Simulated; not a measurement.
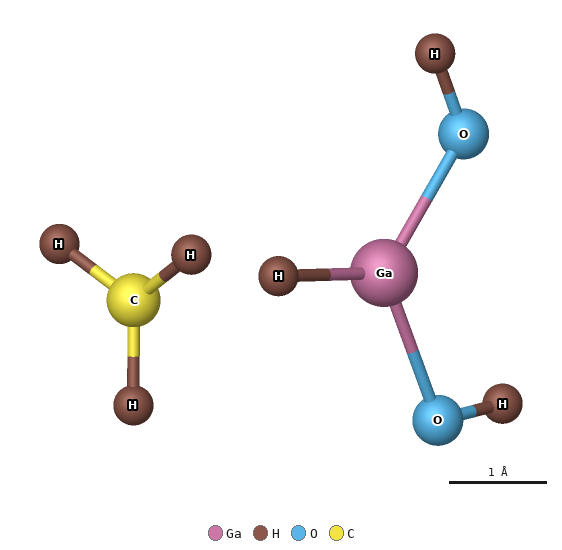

*The structure as given in the input (ball-and-stick view, seen at a tilt). Sticks mark near contacts.*

Bond lengths as drawn: C–H 1.10 Å, Ga–H 1.58 Å, Ga–O 1.80 to 1.81 Å and H–O 0.97 to 0.98 Å.

Molecular dynamics, with input and output: CH6GaO2 (part 1 of 3)

- system: CH6GaO2, multiplicity 2
- method: UKS PBE/def2-SVP

It belongs to a series of runs on one base structure; here: dynamics from the highest image of the converged band.

Input file
```yaml
crystal:
  periodic: [false, false, false]
  atoms:
    - { symbol: Ga, position_ang: [0.065393, -0.299622, 3.7e-05] }
    - { symbol: H, position_ang: [-0.057498, -0.158593, 1.573414] }
    - { symbol: O, position_ang: [1.689762, -0.354182, -0.77469] }
    - { symbol: H, position_ang: [1.612322, -0.443463, -1.742739] }
    - { symbol: O, position_ang: [-1.272, -0.423003, -1.212879] }
    - { symbol: H, position_ang: [-2.156162, -0.396532, -0.805398] }
    - { symbol: C, position_ang: [-0.025107, 0.063202, 3.759826] }
    - { symbol: H, position_ang: [-0.542721, -0.885689, 3.955878] }
    - { symbol: H, position_ang: [1.071917, 0.097377, 3.800226] }
    - { symbol: H, position_ang: [-0.595605, 1.001805, 3.771425] }
magnetization:
  spin_polarized: true
  initial_magnetization: 1
basis:
  gaussian: { orbitals: def2-SVP }
hamiltonian:
  xc: pbe
md:
  timestep: 0.5
  n_steps: 200
  ensemble: nve
  temperature: 300.0
  initial_velocities: maxwell_boltzmann
  seed: 7832
```

Launch command:
```bash
dft run input.yaml --threads 4 --pin off --max-ram 5120MiB --backend cpu --events-out ev --progress --plain --runs-dir out
```

The program's output
```
Engine: dft, aarch64-unknown-linux-gnu
Functional definition: PBE
  parameter kappa = 0.804
  parameter beta = 0.06672455060314922
  exchange = pbe_x(kappa = kappa, mu = beta*pi^2/3)
  correlation = pbe_c(beta = beta)
1147 factors; their error is unknown
mean field evaluation 1: about -57564.9778 eV, gradient 6.6e1 eV
mean field evaluation 2: about -57475.6264 eV, gradient 1.5e2 eV
mean field evaluation 4: about -57580.4838 eV, gradient 1.4e1 eV
mean field evaluation 8: about -57581.4298 eV, gradient 2.0e-1 eV
mean field evaluation 16: about -57581.3932 eV, gradient 3.1e-4 eV
mean field -57581.39321135 eV, -2116.0771704468 hartree, gradient 2.8e-5 eV, S^2 0.753588; 0 other end points of the search recorded, 0 dependent functions left out
the calculation of the forces begins
reference -57581.39325398 eV, -2116.0771720136 hartree; 30, 29 occupied and 74, 75 virtual orbitals, 1147 factors
md step     0: t =     0.00 fs  T =   300.0 K  F+E_penalty+E_count = -57581.39321135 eV  E_kin = 0.310224 eV  conserved = -57581.08298735 eV  (31 SCF iters)
these checks for a lower state are left out or cut short: starts, cluster_reference, orbital_swaps, neighbouring_geometries, increment
1147 factors; their error is unknown
mean field -57581.38240287 eV, -2116.0767732425 hartree, gradient 2.2e-5 eV, S^2 0.753504; 0 other end points of the search recorded, 0 dependent functions left out
the calculation of the forces begins
reference -57581.38244541 eV, -2116.0767748061 hartree; 30, 29 occupied and 74, 75 virtual orbitals, 1147 factors
md step     1: t =     0.50 fs  T =   289.7 K  F+E_penalty+E_count = -57581.38240287 eV  E_kin = 0.299581 eV  conserved = -57581.08282191 eV  (33 SCF iters)
[... from here on the SCF iterations and repeated set-up lines of each step are left out, up to the last step ...]
md step     2: t =     1.00 fs  T =   262.7 K  F+E_penalty+E_count = -57581.35379106 eV  E_kin = 0.271606 eV  conserved = -57581.08218536 eV  (31 SCF iters)
md step     3: t =     1.50 fs  T =   228.5 K  F+E_penalty+E_count = -57581.31758015 eV  E_kin = 0.236250 eV  conserved = -57581.08133046 eV  (33 SCF iters)
md step     4: t =     2.00 fs  T =   199.6 K  F+E_penalty+E_count = -57581.28709833 eV  E_kin = 0.206401 eV  conserved = -57581.08069689 eV  (33 SCF iters)
md step     5: t =     2.50 fs  T =   185.2 K  F+E_penalty+E_count = -57581.27213852 eV  E_kin = 0.191506 eV  conserved = -57581.08063265 eV  (33 SCF iters)
md step     6: t =     3.00 fs  T =   186.3 K  F+E_penalty+E_count = -57581.27378849 eV  E_kin = 0.192658 eV  conserved = -57581.08113057 eV  (33 SCF iters)
md step     7: t =     3.50 fs  T =   196.0 K  F+E_penalty+E_count = -57581.28451708 eV  E_kin = 0.202670 eV  conserved = -57581.08184685 eV  (33 SCF iters)
md step     8: t =     4.00 fs  T =   203.9 K  F+E_penalty+E_count = -57581.29325994 eV  E_kin = 0.210886 eV  conserved = -57581.08237399 eV  (33 SCF iters)
md step     9: t =     4.50 fs  T =   202.2 K  F+E_penalty+E_count = -57581.29158063 eV  E_kin = 0.209084 eV  conserved = -57581.08249703 eV  (32 SCF iters)
md step    10: t =     5.00 fs  T =   188.4 K  F+E_penalty+E_count = -57581.27711452 eV  E_kin = 0.194869 eV  conserved = -57581.08224523 eV  (33 SCF iters)
md step    11: t =     5.50 fs  T =   165.9 K  F+E_penalty+E_count = -57581.25333718 eV  E_kin = 0.171545 eV  conserved = -57581.08179214 eV  (33 SCF iters)
md step    12: t =     6.00 fs  T =   140.9 K  F+E_penalty+E_count = -57581.22701463 eV  E_kin = 0.145681 eV  conserved = -57581.08133319 eV  (33 SCF iters)
md step    13: t =     6.50 fs  T =   120.1 K  F+E_penalty+E_count = -57581.20517209 eV  E_kin = 0.124158 eV  conserved = -57581.08101432 eV  (34 SCF iters)
md step    14: t =     7.00 fs  T =   108.2 K  F+E_penalty+E_count = -57581.19274991 eV  E_kin = 0.111840 eV  conserved = -57581.08090998 eV  (34 SCF iters)
md step    15: t =     7.50 fs  T =   106.7 K  F+E_penalty+E_count = -57581.19136007 eV  E_kin = 0.110332 eV  conserved = -57581.08102793 eV  (34 SCF iters)
md step    16: t =     8.00 fs  T =   113.9 K  F+E_penalty+E_count = -57581.19914321 eV  E_kin = 0.117828 eV  conserved = -57581.08131524 eV  (34 SCF iters)
md step    17: t =     8.50 fs  T =   125.7 K  F+E_penalty+E_count = -57581.21162559 eV  E_kin = 0.129958 eV  conserved = -57581.08166735 eV  (34 SCF iters)
md step    18: t =     9.00 fs  T =   136.8 K  F+E_penalty+E_count = -57581.22340122 eV  E_kin = 0.141451 eV  conserved = -57581.08195052 eV  (32 SCF iters)
md step    19: t =     9.50 fs  T =   143.3 K  F+E_penalty+E_count = -57581.23022577 eV  E_kin = 0.148172 eV  conserved = -57581.08205412 eV  (33 SCF iters)
md step    20: t =    10.00 fs  T =   143.8 K  F+E_penalty+E_count = -57581.23068378 eV  E_kin = 0.148724 eV  conserved = -57581.08196020 eV  (33 SCF iters)
md step    21: t =    10.50 fs  T =   139.9 K  F+E_penalty+E_count = -57581.22640204 eV  E_kin = 0.144629 eV  conserved = -57581.08177320 eV  (33 SCF iters)
md step    22: t =    11.00 fs  T =   134.2 K  F+E_penalty+E_count = -57581.22046270 eV  E_kin = 0.138825 eV  conserved = -57581.08163778 eV  (34 SCF iters)
md step    23: t =    11.50 fs  T =   129.2 K  F+E_penalty+E_count = -57581.21520664 eV  E_kin = 0.133595 eV  conserved = -57581.08161195 eV  (34 SCF iters)
md step    24: t =    12.00 fs  T =   125.4 K  F+E_penalty+E_count = -57581.21132447 eV  E_kin = 0.129699 eV  conserved = -57581.08162509 eV  (34 SCF iters)
md step    25: t =    12.50 fs  T =   123.0 K  F+E_penalty+E_count = -57581.20877734 eV  E_kin = 0.127184 eV  conserved = -57581.08159292 eV  (33 SCF iters)
md step    26: t =    13.00 fs  T =   122.3 K  F+E_penalty+E_count = -57581.20798108 eV  E_kin = 0.126453 eV  conserved = -57581.08152776 eV  (33 SCF iters)
md step    27: t =    13.50 fs  T =   124.0 K  F+E_penalty+E_count = -57581.20972843 eV  E_kin = 0.128228 eV  conserved = -57581.08150074 eV  (33 SCF iters)
md step    28: t =    14.00 fs  T =   128.4 K  F+E_penalty+E_count = -57581.21427122 eV  E_kin = 0.132733 eV  conserved = -57581.08153827 eV  (33 SCF iters)
md step    29: t =    14.50 fs  T =   134.8 K  F+E_penalty+E_count = -57581.22094825 eV  E_kin = 0.139351 eV  conserved = -57581.08159756 eV  (33 SCF iters)
md step    30: t =    15.00 fs  T =   142.3 K  F+E_penalty+E_count = -57581.22874607 eV  E_kin = 0.147117 eV  conserved = -57581.08162933 eV  (33 SCF iters)
md step    31: t =    15.50 fs  T =   150.2 K  F+E_penalty+E_count = -57581.23698191 eV  E_kin = 0.155351 eV  conserved = -57581.08163116 eV  (33 SCF iters)
md step    32: t =    16.00 fs  T =   158.3 K  F+E_penalty+E_count = -57581.24535302 eV  E_kin = 0.163712 eV  conserved = -57581.08164147 eV  (33 SCF iters)
md step    33: t =    16.50 fs  T =   166.1 K  F+E_penalty+E_count = -57581.25341874 eV  E_kin = 0.171723 eV  conserved = -57581.08169546 eV  (33 SCF iters)
md step    34: t =    17.00 fs  T =   172.5 K  F+E_penalty+E_count = -57581.26013952 eV  E_kin = 0.178354 eV  conserved = -57581.08178549 eV  (33 SCF iters)
md step    35: t =    17.50 fs  T =   176.2 K  F+E_penalty+E_count = -57581.26405146 eV  E_kin = 0.182200 eV  conserved = -57581.08185100 eV  (34 SCF iters)
md step    36: t =    18.00 fs  T =   176.4 K  F+E_penalty+E_count = -57581.26421727 eV  E_kin = 0.182412 eV  conserved = -57581.08180478 eV  (34 SCF iters)
md step    37: t =    18.50 fs  T =   174.0 K  F+E_penalty+E_count = -57581.26151021 eV  E_kin = 0.179913 eV  conserved = -57581.08159723 eV  (34 SCF iters)
md step    38: t =    19.00 fs  T =   172.1 K  F+E_penalty+E_count = -57581.25924009 eV  E_kin = 0.177943 eV  conserved = -57581.08129671 eV  (33 SCF iters)
md step    39: t =    19.50 fs  T =   175.0 K  F+E_penalty+E_count = -57581.26203159 eV  E_kin = 0.180938 eV  conserved = -57581.08109334 eV  (34 SCF iters)
md step    40: t =    20.00 fs  T =   185.4 K  F+E_penalty+E_count = -57581.27291716 eV  E_kin = 0.191728 eV  conserved = -57581.08118953 eV  (34 SCF iters)
md step    41: t =    20.50 fs  T =   201.9 K  F+E_penalty+E_count = -57581.29038280 eV  E_kin = 0.208766 eV  conserved = -57581.08161664 eV  (34 SCF iters)
md step    42: t =    21.00 fs  T =   218.4 K  F+E_penalty+E_count = -57581.30798606 eV  E_kin = 0.225820 eV  conserved = -57581.08216617 eV  (33 SCF iters)
md step    43: t =    21.50 fs  T =   227.2 K  F+E_penalty+E_count = -57581.31748773 eV  E_kin = 0.234963 eV  conserved = -57581.08252430 eV  (33 SCF iters)
md step    44: t =    22.00 fs  T =   223.4 K  F+E_penalty+E_count = -57581.31354622 eV  E_kin = 0.231061 eV  conserved = -57581.08248528 eV  (33 SCF iters)
md step    45: t =    22.50 fs  T =   207.7 K  F+E_penalty+E_count = -57581.29683194 eV  E_kin = 0.214762 eV  conserved = -57581.08207001 eV  (33 SCF iters)
md step    46: t =    23.00 fs  T =   185.9 K  F+E_penalty+E_count = -57581.27374481 eV  E_kin = 0.192251 eV  conserved = -57581.08149387 eV  (33 SCF iters)
md step    47: t =    23.50 fs  T =   166.5 K  F+E_penalty+E_count = -57581.25317297 eV  E_kin = 0.172141 eV  conserved = -57581.08103208 eV  (33 SCF iters)
md step    48: t =    24.00 fs  T =   156.1 K  F+E_penalty+E_count = -57581.24230943 eV  E_kin = 0.161441 eV  conserved = -57581.08086847 eV  (33 SCF iters)
md step    49: t =    24.50 fs  T =   157.4 K  F+E_penalty+E_count = -57581.24378392 eV  E_kin = 0.162761 eV  conserved = -57581.08102291 eV  (33 SCF iters)
md step    50: t =    25.00 fs  T =   168.1 K  F+E_penalty+E_count = -57581.25524867 eV  E_kin = 0.173861 eV  conserved = -57581.08138806 eV  (32 SCF iters)
md step    51: t =    25.50 fs  T =   182.9 K  F+E_penalty+E_count = -57581.27094991 eV  E_kin = 0.189132 eV  conserved = -57581.08181806 eV  (33 SCF iters)
md step    52: t =    26.00 fs  T =   195.2 K  F+E_penalty+E_count = -57581.28399896 eV  E_kin = 0.201810 eV  conserved = -57581.08218877 eV  (33 SCF iters)
md step    53: t =    26.50 fs  T =   199.2 K  F+E_penalty+E_count = -57581.28842997 eV  E_kin = 0.206031 eV  conserved = -57581.08239929 eV  (33 SCF iters)
md step    54: t =    27.00 fs  T =   192.0 K  F+E_penalty+E_count = -57581.28089525 eV  E_kin = 0.198529 eV  conserved = -57581.08236607 eV  (33 SCF iters)
md step    55: t =    27.50 fs  T =   174.0 K  F+E_penalty+E_count = -57581.26198186 eV  E_kin = 0.179925 eV  conserved = -57581.08205702 eV  (33 SCF iters)
md step    56: t =    28.00 fs  T =   149.9 K  F+E_penalty+E_count = -57581.23660339 eV  E_kin = 0.155048 eV  conserved = -57581.08155527 eV  (33 SCF iters)
md step    57: t =    28.50 fs  T =   127.2 K  F+E_penalty+E_count = -57581.21257236 eV  E_kin = 0.131495 eV  conserved = -57581.08107751 eV  (33 SCF iters)
md step    58: t =    29.00 fs  T =   112.5 K  F+E_penalty+E_count = -57581.19722864 eV  E_kin = 0.116360 eV  conserved = -57581.08086908 eV  (32 SCF iters)
md step    59: t =    29.50 fs  T =   109.0 K  F+E_penalty+E_count = -57581.19374718 eV  E_kin = 0.112716 eV  conserved = -57581.08103158 eV  (35 SCF iters)
md step    60: t =    30.00 fs  T =   114.3 K  F+E_penalty+E_count = -57581.19964663 eV  E_kin = 0.118207 eV  conserved = -57581.08144005 eV  (34 SCF iters)
md step    61: t =    30.50 fs  T =   122.6 K  F+E_penalty+E_count = -57581.20860496 eV  E_kin = 0.126747 eV  conserved = -57581.08185756 eV  (33 SCF iters)
md step    62: t =    31.00 fs  T =   127.6 K  F+E_penalty+E_count = -57581.21405772 eV  E_kin = 0.131961 eV  conserved = -57581.08209668 eV  (33 SCF iters)
md step    63: t =    31.50 fs  T =   125.8 K  F+E_penalty+E_count = -57581.21215287 eV  E_kin = 0.130057 eV  conserved = -57581.08209624 eV  (33 SCF iters)
md step    64: t =    32.00 fs  T =   116.9 K  F+E_penalty+E_count = -57581.20282025 eV  E_kin = 0.120925 eV  conserved = -57581.08189495 eV  (34 SCF iters)
md step    65: t =    32.50 fs  T =   104.1 K  F+E_penalty+E_count = -57581.18924324 eV  E_kin = 0.107665 eV  conserved = -57581.08157820 eV  (34 SCF iters)
md step    66: t =    33.00 fs  T =    92.1 K  F+E_penalty+E_count = -57581.17648412 eV  E_kin = 0.095230 eV  conserved = -57581.08125455 eV  (34 SCF iters)
md step    67: t =    33.50 fs  T =    85.7 K  F+E_penalty+E_count = -57581.16969554 eV  E_kin = 0.088650 eV  conserved = -57581.08104507 eV  (34 SCF iters)
md step    68: t =    34.00 fs  T =    88.1 K  F+E_penalty+E_count = -57581.17218530 eV  E_kin = 0.091136 eV  conserved = -57581.08104892 eV  (34 SCF iters)
md step    69: t =    34.50 fs  T =    99.2 K  F+E_penalty+E_count = -57581.18390741 eV  E_kin = 0.102622 eV  conserved = -57581.08128525 eV  (34 SCF iters)
md step    70: t =    35.00 fs  T =   115.6 K  F+E_penalty+E_count = -57581.20123003 eV  E_kin = 0.119571 eV  conserved = -57581.08165929 eV  (33 SCF iters)
md step    71: t =    35.50 fs  T =   131.9 K  F+E_penalty+E_count = -57581.21843597 eV  E_kin = 0.136440 eV  conserved = -57581.08199547 eV  (33 SCF iters)
md step    72: t =    36.00 fs  T =   143.4 K  F+E_penalty+E_count = -57581.23042109 eV  E_kin = 0.148294 eV  conserved = -57581.08212679 eV  (33 SCF iters)
md step    73: t =    36.50 fs  T =   148.2 K  F+E_penalty+E_count = -57581.23523731 eV  E_kin = 0.153250 eV  conserved = -57581.08198683 eV  (33 SCF iters)
md step    74: t =    37.00 fs  T =   148.3 K  F+E_penalty+E_count = -57581.23506223 eV  E_kin = 0.153400 eV  conserved = -57581.08166237 eV  (33 SCF iters)
md step    75: t =    37.50 fs  T =   148.4 K  F+E_penalty+E_count = -57581.23482811 eV  E_kin = 0.153463 eV  conserved = -57581.08136511 eV  (33 SCF iters)
md step    76: t =    38.00 fs  T =   152.5 K  F+E_penalty+E_count = -57581.23899832 eV  E_kin = 0.157694 eV  conserved = -57581.08130435 eV  (32 SCF iters)
md step    77: t =    38.50 fs  T =   161.4 K  F+E_penalty+E_count = -57581.24844551 eV  E_kin = 0.166918 eV  conserved = -57581.08152712 eV  (33 SCF iters)
md step    78: t =    39.00 fs  T =   172.0 K  F+E_penalty+E_count = -57581.25977075 eV  E_kin = 0.177899 eV  conserved = -57581.08187181 eV  (32 SCF iters)
md step    79: t =    39.50 fs  T =   179.4 K  F+E_penalty+E_count = -57581.26767208 eV  E_kin = 0.185563 eV  conserved = -57581.08210864 eV  (33 SCF iters)
md step    80: t =    40.00 fs  T =   180.2 K  F+E_penalty+E_count = -57581.26841287 eV  E_kin = 0.186306 eV  conserved = -57581.08210655 eV  (33 SCF iters)
md step    81: t =    40.50 fs  T =   174.0 K  F+E_penalty+E_count = -57581.26186441 eV  E_kin = 0.179968 eV  conserved = -57581.08189639 eV  (34 SCF iters)
md step    82: t =    41.00 fs  T =   164.0 K  F+E_penalty+E_count = -57581.25115560 eV  E_kin = 0.169550 eV  conserved = -57581.08160551 eV  (34 SCF iters)
md step    83: t =    41.50 fs  T =   154.2 K  F+E_penalty+E_count = -57581.24078912 eV  E_kin = 0.159424 eV  conserved = -57581.08136469 eV  (34 SCF iters)
md step    84: t =    42.00 fs  T =   148.3 K  F+E_penalty+E_count = -57581.23461060 eV  E_kin = 0.153359 eV  conserved = -57581.08125139 eV  (34 SCF iters)
md step    85: t =    42.50 fs  T =   148.2 K  F+E_penalty+E_count = -57581.23453503 eV  E_kin = 0.153254 eV  conserved = -57581.08128093 eV  (33 SCF iters)
md step    86: t =    43.00 fs  T =   153.6 K  F+E_penalty+E_count = -57581.24022881 eV  E_kin = 0.158803 eV  conserved = -57581.08142576 eV  (33 SCF iters)
md step    87: t =    43.50 fs  T =   162.3 K  F+E_penalty+E_count = -57581.24949798 eV  E_kin = 0.167858 eV  conserved = -57581.08163968 eV  (33 SCF iters)
md step    88: t =    44.00 fs  T =   171.3 K  F+E_penalty+E_count = -57581.25903533 eV  E_kin = 0.177168 eV  conserved = -57581.08186690 eV  (33 SCF iters)
md step    89: t =    44.50 fs  T =   177.3 K  F+E_penalty+E_count = -57581.26536675 eV  E_kin = 0.183332 eV  conserved = -57581.08203510 eV  (33 SCF iters)
md step    90: t =    45.00 fs  T =   177.9 K  F+E_penalty+E_count = -57581.26605698 eV  E_kin = 0.184003 eV  conserved = -57581.08205366 eV  (33 SCF iters)
md step    91: t =    45.50 fs  T =   173.3 K  F+E_penalty+E_count = -57581.26110587 eV  E_kin = 0.179248 eV  conserved = -57581.08185803 eV  (33 SCF iters)
md step    92: t =    46.00 fs  T =   166.6 K  F+E_penalty+E_count = -57581.25380682 eV  E_kin = 0.172310 eV  conserved = -57581.08149725 eV  (33 SCF iters)
md step    93: t =    46.50 fs  T =   163.1 K  F+E_penalty+E_count = -57581.24982957 eV  E_kin = 0.168657 eV  conserved = -57581.08117220 eV  (33 SCF iters)
md step    94: t =    47.00 fs  T =   167.3 K  F+E_penalty+E_count = -57581.25412759 eV  E_kin = 0.173007 eV  conserved = -57581.08112077 eV  (33 SCF iters)
md step    95: t =    47.50 fs  T =   179.9 K  F+E_penalty+E_count = -57581.26741304 eV  E_kin = 0.185993 eV  conserved = -57581.08141961 eV  (33 SCF iters)
md step    96: t =    48.00 fs  T =   196.5 K  F+E_penalty+E_count = -57581.28505218 eV  E_kin = 0.203146 eV  conserved = -57581.08190665 eV  (33 SCF iters)
md step    97: t =    48.50 fs  T =   210.0 K  F+E_penalty+E_count = -57581.29947363 eV  E_kin = 0.217163 eV  conserved = -57581.08231108 eV  (33 SCF iters)
md step    98: t =    49.00 fs  T =   214.5 K  F+E_penalty+E_count = -57581.30424120 eV  E_kin = 0.221797 eV  conserved = -57581.08244386 eV  (32 SCF iters)
md step    99: t =    49.50 fs  T =   207.6 K  F+E_penalty+E_count = -57581.29700390 eV  E_kin = 0.214723 eV  conserved = -57581.08228100 eV  (33 SCF iters)
md step   100: t =    50.00 fs  T =   191.5 K  F+E_penalty+E_count = -57581.27998813 eV  E_kin = 0.198062 eV  conserved = -57581.08192619 eV  (33 SCF iters)
md step   101: t =    50.50 fs  T =   171.1 K  F+E_penalty+E_count = -57581.25848501 eV  E_kin = 0.176953 eV  conserved = -57581.08153205 eV  (33 SCF iters)
md step   102: t =    51.00 fs  T =   152.1 K  F+E_penalty+E_count = -57581.23851194 eV  E_kin = 0.157281 eV  conserved = -57581.08123136 eV  (33 SCF iters)
md step   103: t =    51.50 fs  T =   138.8 K  F+E_penalty+E_count = -57581.22468424 eV  E_kin = 0.143574 eV  conserved = -57581.08110975 eV  (33 SCF iters)
md step   104: t =    52.00 fs  T =   133.1 K  F+E_penalty+E_count = -57581.21885601 eV  E_kin = 0.137668 eV  conserved = -57581.08118753 eV  (34 SCF iters)
md step   105: t =    52.50 fs  T =   133.8 K  F+E_penalty+E_count = -57581.21978744 eV  E_kin = 0.138366 eV  conserved = -57581.08142153 eV  (34 SCF iters)
```

The PBE/def2-SVP dynamics run behind this (10 atoms in its input) took 5.1 min of wall time on 4 threads of Arm Neoverse V1, with a peak memory of 0.17 GiB. The host was shared with other jobs. The program was a development build.
